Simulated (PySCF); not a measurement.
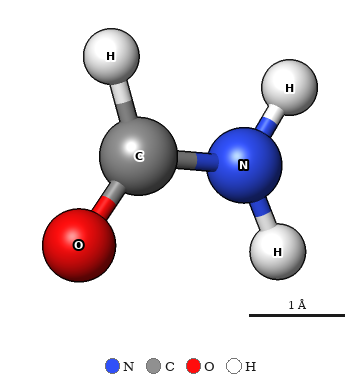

Figure 1. The structure (ball-and-stick view, seen at a tilt). Bond lengths as drawn: C–H 1.11 Å, C–N 1.35 Å, C–O 1.21 Å and H–N 1.00 to 1.01 Å.

## Single-point calculation, with input and output: CH3NO

System: CH3NO, SMILES NC=O.
Method: B3LYP/def2-TZVP, RKS (PySCF 2.14.0).

The geometry comes from this level: PBE0-D4/def2-TZVP.

### What the program printed
```
converged SCF energy = -169.971894811715
E(B3LYP) = -169.971894812
```

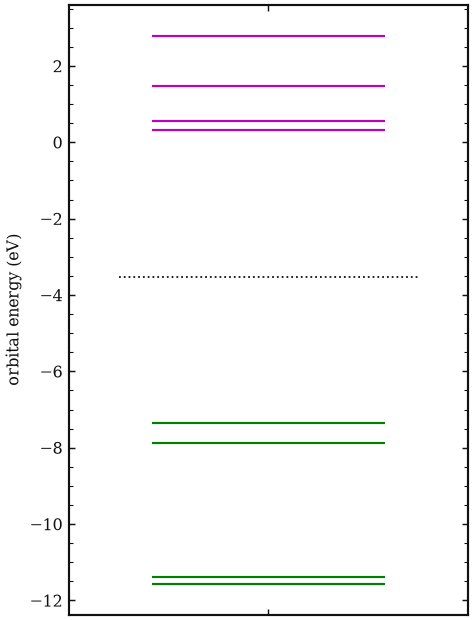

Figure 2. Orbital energies near the frontier; the dotted line parts filled from empty levels, and levels within 0.02 eV of each other stand side by side. Highest filled −7.35 eV, lowest empty 0.31 eV, 7.66 eV apart.

This output came from the following input.

### The input (job.py)
```python
from pyscf import gto, dft

system = gto.M(
    atom=[
    ('N', (0.135720, -0.591040, -0.333010)),
    ('C', (-0.134250, 0.561630, 0.317700)),
    ('O', (-1.227890, 0.902670, 0.694540)),
    ('H', (-0.614220, -1.231790, -0.531520)),
    ('H', (1.068760, -0.819560, -0.622490)),
    ('H', (0.771890, 1.178090, 0.474790)),
],
    verbose=3,
    max_memory=1860,
    basis='def2-tzvp',
    charge=0,
    spin=0,
)

ks = dft.RKS(system)
ks.xc = 'b3lyp'
ks.conv_tol = 1e-10
ks.grids.level = 5
ks.kernel()
if not ks.converged:
    ks = ks.newton().run(ks.mo_coeff, ks.mo_occ)

energy = ks.e_tot
print('E(%s) = %.9f' % ('B3LYP', energy))
```

Run as:
```bash
OMP_NUM_THREADS=1 python job.py
```

### Key numbers

- outcome: converged
- total energy: −169.971895 hartree
- basis functions: 111
- HOMO: −7.35 eV
- LUMO: 0.31 eV
- dipole moment: 3.97 D
- hardware: 1 thread of Arm Neoverse N1, 24 GiB of memory available, shared host
- wall time: 26 s
- peak memory: 0.57 GiB
